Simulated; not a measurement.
CH2ClFGaTe (charge +1)

Input file:

```
crystal:
  periodic: [false, false, false]
  atoms:
    - symbol: C
      position_ang: [1.301233, 2.069550, 0.866970]
    - symbol: Cl
      position_ang: [-0.435415, -2.194584, 1.012608]
    - symbol: F
      position_ang: [1.434898, 0.705970, 1.248022]
    - symbol: Ga
      position_ang: [-0.402325, -0.173707, 0.562502]
    - symbol: Te
      position_ang: [-0.665602, 2.183692, -0.108145]
    - symbol: H
      position_ang: [1.336231, 2.673868, 1.781267]
    - symbol: H
      position_ang: [2.114252, 2.299195, 0.167947]
basis:
  gaussian:
    orbitals: def2-TZVPD
total_charge: 1
hamiltonian:
  xc: pbe0
output: {forces: true, orbitals: {seedname: orbitals}}
```

Launched as:

```sh
dft run input.yaml --threads 2 --pin off --max-ram 4350MiB --events-out events.jsonl --progress --plain --runs-dir runs
```

Geometry: PBE0-D3(BJ)/def2-SVP; core potentials replace the inner electrons of Te.

Theory: isolated molecule in a Gaussian basis; Kohn-Sham density functional theory, functional PBE0.

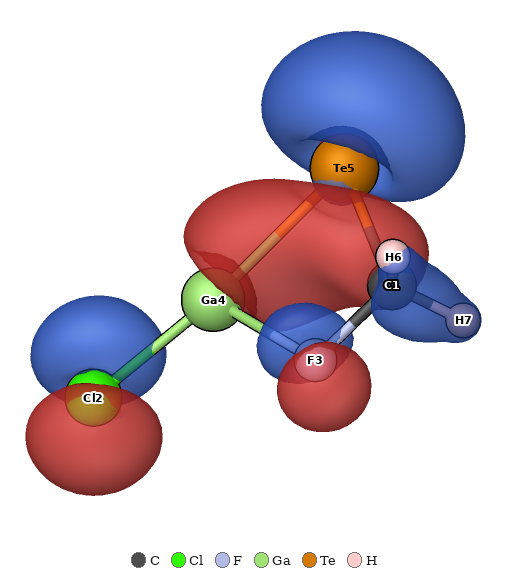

Figure 1. The HOMO−1 at ±0.1 Å⁻³ᐟ² (red and blue are the two phases), seen at a tilt.

**What is the character of this orbital?**

Its weight (Hirshfeld) is mainly on Te5 (about 45 %), Cl2 (about 15 %), F3 (about 15 %), Ga4 (about 10 %) and C1 (about 10 %). Its energy is −14.17 eV.

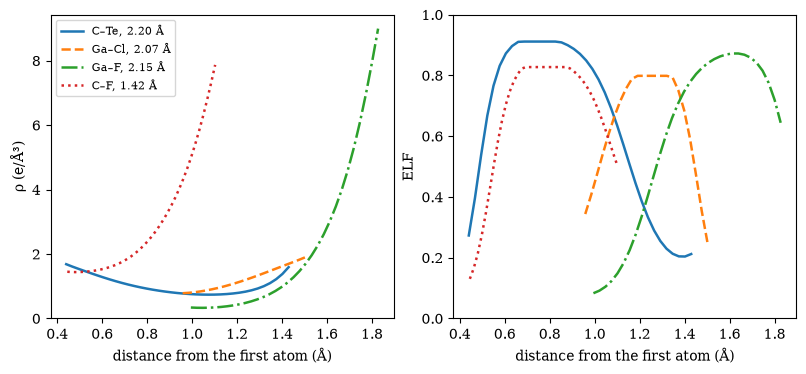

Figure 2. Electron density and ELF along straight lines between neighbouring atoms. The curves leave out the atomic cores.

**What can be read from the curves?**

C–Te (2.20 Å): ρ is about 0.74 e/Å³ halfway; the ELF peaks at about 0.90 between the atoms; localised, covalent bonding.
Ga–Cl (2.07 Å): ρ is about 0.84 e/Å³ halfway; the ELF peaks at about 0.80 in the valence shell of Cl, 0.9 Å from its nucleus, and is about 0.55 at the midpoint.
Ga–F (2.15 Å): ρ is about 0.33 e/Å³ halfway; the ELF is about 0.10 at the midpoint.
C–F (1.42 Å): ρ at the midpoint is about 1.8 e/Å³, with its minimum of 1.4 e/Å³ about 0.5 Å from C; the ELF peaks at about 0.85 between the atoms: a shared but strongly polarised pair.

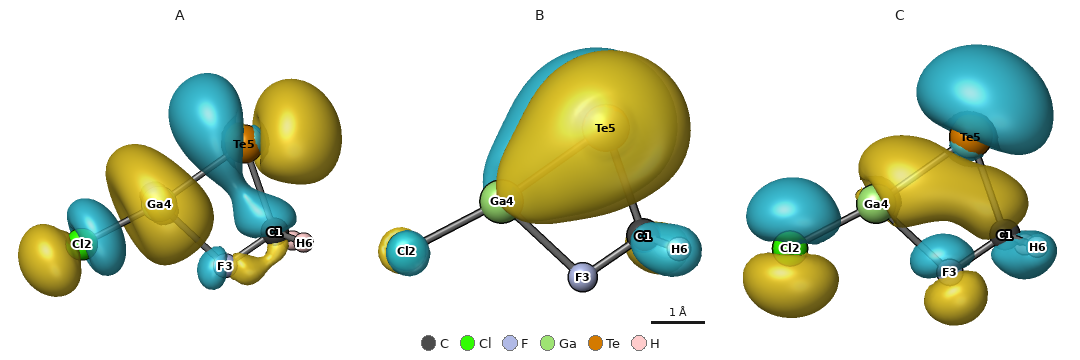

Figure 3. Three frontier orbitals at ±0.08 Å⁻³ᐟ² (yellow and cyan are the two phases), in no order.

**Which picture is the HOMO−1, the HOMO and the LUMO?**

C is the HOMO−1 (−14.17 eV). It lies mainly on Te5 (about 45 %), Cl2 (about 15 %), F3 (about 15 %), Ga4 (about 10 %) and C1 (about 10 %). B is the HOMO (−12.01 eV). It lies mainly on Te5 (about 80 %) and Ga4 (about 10 %). A is the LUMO (−7.62 eV). Its weight (Hirshfeld) is mainly on Te5 (about 45 %), Ga4 (about 30 %) and Cl2 (about 15 %).

**What is the HOMO–LUMO gap?**

4.39 eV between the orbital energies.

Time and hardware: the run behind this (7 atoms in its input) took 23 s of wall time on 2 threads of Arm Neoverse V1. The host was shared, and the program was a development build.
